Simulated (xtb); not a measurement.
# Energy and gradient calculation, with input and output: CH$_{2}$GeN (charge −2)

CH$_{2}$GeN, charge −2, multiplicity 2, computed with GFN2-xTB, ALPB solvent benzaldehyde (xtb 6.7.1).

The geometry is that of the parent species in another charge or spin state. The geometry comes from this level: GFN2-xTB.

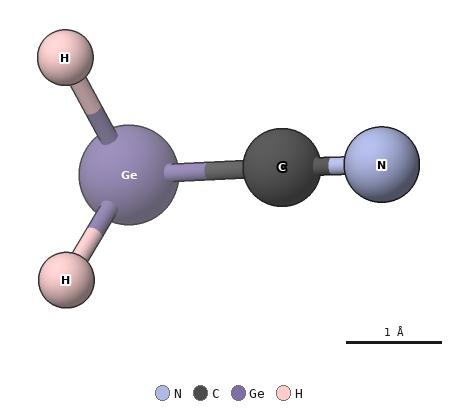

*The structure as given in the input (ball-and-stick view, seen at a tilt). Sticks mark near contacts.*

Bond lengths as drawn: C–Ge 1.97 Å, C–N 1.16 Å and Ge–H 1.68 Å.

### Input file (struc.tmol)
```
$coord
      2.479736415256     -2.167137919721      2.472631045028  n
      1.320049287096     -1.090636535567      0.959678515130  c
     -0.217942113953      0.480765223366     -2.052658311091  ge
     -3.066515274214     -0.405213972904     -0.967785440205  h
     -0.515309416924      3.182223204825     -0.411846911601  h
$end
```

Machine: 1 thread of Intel Xeon (Sapphire Rapids), 256 GiB of memory available, shared host.

Command:
```bash
xtb struc.tmol --alpb benzaldehyde --json --chrg -2 --uhf 1 --grad | tee out.txt
```

### Output
```
* xtb version 6.7.1
   ID    Z sym.   atoms
    1    7 n      1
    2    6 c      2
    3   32 ge     3
    4    1 h      4, 5

           -------------------------------------------------
          |                Calculation Setup                |
           -------------------------------------------------

          program call               : xtb struc.tmol --alpb benzaldehyde --json --chrg -2 --uhf 1 --grad
          coordinate file            : struc.tmol
          omp threads                :                     1

           -------------------------------------------------
          |                 G F N 2 - x T B                 |
           -------------------------------------------------

      * Hamiltonian:
        H0-scaling (s, p, d)           1.850000    2.230000    2.230000
        zeta-weighting                 0.500000
      * Dispersion:
        s8                             2.700000
        a1                             0.520000
        a2                             5.000000
        s9                             5.000000
      * Repulsion:
        kExp                           1.500000    1.000000
        rExp                           1.000000
      * Coulomb:
        alpha                          2.000000
        third order                    shell-resolved
        anisotropic                    true
        a3                             3.000000
        a5                             4.000000
        cn-shift                       1.200000
        cn-exp                         4.000000
        max-rad                        5.000000

      * Solvation model:               ALPB
        Solvent                        benzaldehyde
        Parameter file                 internal GFN2-xTB/ALPB
        Dielectric constant                1.8220E+01
        Reference state                gsolv [1 M gas/solution]
        Free energy shift                  2.2608E-03 Eh       1.4187E+00 kcal/mol
        Temperature                        2.9815E+02 K
        Density                            1.0400E+00 kg/L
        Solvent mass                       1.0612E+02 g/mol
        Interaction kernel             P16
        Born radius scaling (c1)           1.8187E+00
        Born radii integrator          GBOBC
        Born offset                        0.0000E+00 a0       0.0000E+00 AA
        H-bond correction              true
        Ion screening                  false
        Surface tension                    1.0000E-05 Eh       1.5569E+01 dyn/cm
        Grid points                               230 per atom

          ...................................................
          :                      SETUP                      :
          :.................................................:
          :  # basis functions                  20          :
          :  # atomic orbitals                  19          :
          :  # shells                            9          :
          :  # electrons                        17          :
          :  max. iterations                   250          :
          :  Hamiltonian                  GFN2-xTB          :
          :  restarted?                      false          :
          :  GBSA solvation                   true          :
          :  PC potential                    false          :
          :  electronic temp.          300.0000000     K    :
          :  accuracy                    1.0000000          :
          :  -> integral cutoff          0.2500000E+02      :
          :  -> integral neglect         0.1000000E-07      :
          :  -> SCF convergence          0.1000000E-05 Eh   :
          :  -> wf. convergence          0.1000000E-03 e    :
          :  Broyden damping             0.4000000          :
          :  net charge                         -2          :
          :  unpaired electrons                  1          :
          ...................................................

 iter      E             dE          RMSdq      gap      omega  full diag
   1     -8.4346434 -0.843464E+01  0.115E+01    0.21       0.0  T
   2     -8.4353515 -0.708097E-03  0.564E+00    0.17       1.0  T
   3     -8.3398636  0.954880E-01  0.651E+00    0.00       1.0  T
   4     -8.4282223 -0.883587E-01  0.492E+00    0.02       1.0  T
   5     -8.4282583 -0.360387E-04  0.529E+00    0.02       1.0  T
   6     -8.4523138 -0.240555E-01  0.548E-01    0.06       1.0  T
   7     -8.4526834 -0.369560E-03  0.545E-01    0.06       1.0  T
   8     -8.4527348 -0.514255E-04  0.537E-01    0.05       1.0  T
   9     -8.4527806 -0.458158E-04  0.147E-01    0.05       1.0  T
  10     -8.4527610  0.195699E-04  0.323E-01    0.06       1.0  T
  11     -8.4528022 -0.412062E-04  0.298E-02    0.05       1.5  T
  12     -8.4528012  0.104790E-05  0.549E-02    0.05       1.0  T
  13     -8.4528023 -0.107971E-05  0.508E-03    0.05       8.8  T
  14     -8.4528023 -0.112547E-07  0.637E-04    0.05      70.2  T
  15     -8.4528023 -0.811493E-10  0.222E-04    0.05     201.6  T

   *** convergence criteria satisfied after 15 iterations ***

         #    Occupation            Energy/Eh            Energy/eV
      -------------------------------------------------------------
         1        2.0000           -0.4579418             -12.4612
       ...           ...                  ...                  ...
         3        2.0000           -0.3458189              -9.4102
         4        2.0000           -0.3233210              -8.7980
         5        2.0000           -0.2880547              -7.8384
         6        2.0000           -0.2778076              -7.5595
         7        2.0000           -0.2663905              -7.2489
         8        2.0000           -0.2086098              -5.6766
         9        0.7403           -0.0460425              -1.2529 (HOMO)
        10        0.2597           -0.0440518              -1.1987 (LUMO)
        11                          0.0150128               0.4085
        12                          0.0233060               0.6342
        13                          0.1891459               5.1469
        14                          0.2278962               6.2014
       ...                                ...                  ...
        19                          1.1281802              30.6993
      -------------------------------------------------------------
                  HL-Gap            0.0019908 Eh            0.0542 eV
             Fermi-level           -0.0861867 Eh           -2.3453 eV

 SCC (total)                   0 d,  0 h,  0 min,  0.003 sec
 SCC setup                      ...        0 min,  0.000 sec ( 10.470%)
 Dispersion                     ...        0 min,  0.000 sec (  1.107%)
 classical contributions        ...        0 min,  0.000 sec (  0.193%)
 integral evaluation            ...        0 min,  0.000 sec ( 12.042%)
 iterations                     ...        0 min,  0.002 sec ( 56.224%)
 molecular gradient             ...        0 min,  0.001 sec ( 17.470%)
 printout                       ...        0 min,  0.000 sec (  2.177%)

         :::::::::::::::::::::::::::::::::::::::::::::::::::::
         ::                     SUMMARY                     ::
         :::::::::::::::::::::::::::::::::::::::::::::::::::::
         :: total energy              -8.350801119559 Eh    ::
         :: total w/o Gsasa/hb        -8.339279059295 Eh    ::
         :: gradient norm              0.230291751993 Eh/a0 ::
         :: HOMO-LUMO gap              0.054171424048 eV    ::
         ::.................................................::
         :: SCC energy                -8.452802097657 Eh    ::
         :: -> isotropic ES            0.502044380494 Eh    ::
         :: -> anisotropic ES         -0.011651736743 Eh    ::
         :: -> anisotropic XC          0.008267992709 Eh    ::
         :: -> dispersion             -0.017995483548 Eh    ::
         :: -> Gsolv                  -0.336591831246 Eh    ::
         ::    -> Gelec               -0.325069770982 Eh    ::
         ::    -> Gsasa               -0.007999421085 Eh    ::
         ::    -> Ghb                 -0.005783461348 Eh    ::
         ::    -> Gshift               0.002260822168 Eh    ::
         :: repulsion energy           0.102000978097 Eh    ::
         :: add. restraining           0.000000000000 Eh    ::
         :: total charge              -2.000000000000 e     ::
         :::::::::::::::::::::::::::::::::::::::::::::::::::::

           -------------------------------------------------
          |                Property Printout                |
           -------------------------------------------------

    * Orbital Energies and Occupations

         #    Occupation            Energy/Eh            Energy/eV
      -------------------------------------------------------------
         1        2.0000           -0.4579418             -12.4612
         2        2.0000           -0.4293017             -11.6819
         3        2.0000           -0.3458189              -9.4102
         4        2.0000           -0.3233210              -8.7980
         5        2.0000           -0.2880547              -7.8384
         6        2.0000           -0.2778076              -7.5595
         7        2.0000           -0.2663905              -7.2489
         8        2.0000           -0.2086098              -5.6766
         9        0.7403           -0.0460425              -1.2529 (HOMO)
        10        0.2597           -0.0440518              -1.1987 (LUMO)
        11                          0.0150128               0.4085
        12                          0.0233060               0.6342
        13                          0.1891459               5.1469
        14                          0.2278962               6.2014
        15                          0.2642735               7.1912
        16                          0.2946114               8.0168
        17                          0.8565958              23.3092
        18                          0.8891615              24.1953
        19                          1.1281802              30.6993
      -------------------------------------------------------------
                  HL-Gap            0.0019908 Eh            0.0542 eV
             Fermi-level           -0.0861867 Eh           -2.3453 eV

     #   Z          covCN         q      C6AA      α(0)
     1   7 n        0.911    -0.648    38.266     8.947
     2   6 c        1.797    -0.162    35.843     9.676
     3  32 ge       2.547     0.074   222.267    29.216
     4   1 h        0.830    -0.632   382.328    30.669
     5   1 h        0.830    -0.632   383.065    30.699

 Mol. C6AA /au·bohr⁶  :       4346.208327
 Mol. C8AA /au·bohr⁸  :     114526.863607
 Mol. α(0) /au        :        109.206625

Wiberg/Mayer (AO) data.
largest (>0.10) Wiberg bond orders for each atom

 ---------------------------------------------------------------------------
     #   Z sym  total        # sym  WBO       # sym  WBO       # sym  WBO
 ---------------------------------------------------------------------------
     1   7 n    2.589 --     2 c    2.422     3 ge   0.156
     2   6 c    3.548 --     1 n    2.422     3 ge   1.108
     3  32 ge   2.406 --     2 c    1.108     4 h    0.571     5 h    0.570
                             1 n    0.156
     4   1 h    0.588 --     3 ge   0.571
     5   1 h    0.587 --     3 ge   0.570
 ---------------------------------------------------------------------------

Topologies differ in total number of bonds
Writing topology from bond orders to xtbtopo.mol

molecular dipole:
                 x           y           z       tot (Debye)
 q only:        0.427      -0.139      -1.039
   full:       -0.364       0.332      -0.420       1.646
molecular quadrupole (traceless):
                xx          xy          yy          xz          yz          zz
 q only:       -3.264       5.941      -2.289      -9.235       6.226       5.553
  q+dip:       -1.770       6.130      -0.439      -8.184       6.298       2.209
   full:       -0.786       6.462       0.269      -9.241       7.495       0.518

           -------------------------------------------------
          | TOTAL ENERGY               -8.350801119559 Eh   |
          | GRADIENT NORM               0.230291751993 Eh/α |
          | HOMO-LUMO GAP               0.054171424048 eV   |
           -------------------------------------------------

------------------------------------------------------------------------
------------------------------------------------------------------------
 total:
 *  cpu-time:     0 d,  0 h,  0 min,  0.012 sec
 * ratio c/w:     0.998 speedup
 SCF:
 *  cpu-time:     0 d,  0 h,  0 min,  0.003 sec
 * ratio c/w:     0.993 speedup
```

### Standard error
```
normal termination of xtb
```

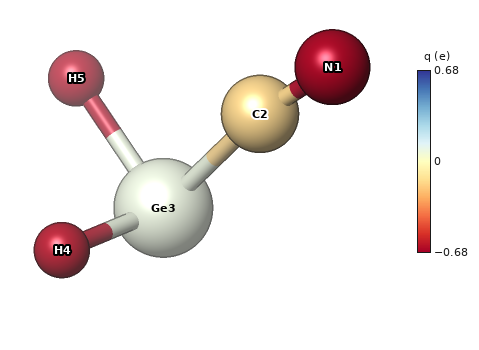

*Mulliken charges, as the colour of each atom (ball-and-stick view, seen at a tilt; atoms are numbered from 1 in the order of the input).*

By element: N −0.65, C −0.16, Ge +0.07 and H −0.63 e.

### Summary

| quantity | value |
| --- | --- |
| outcome | converged |
| electrons treated | 17 |
| total energy | −8.350801 hartree |
| dispersion energy | −0.017995 hartree |
| solvation energy | −0.336592 hartree |
| basis functions | 20 |
| largest force | 7.266 eV/Å |
| peak memory | 0.068 GiB |
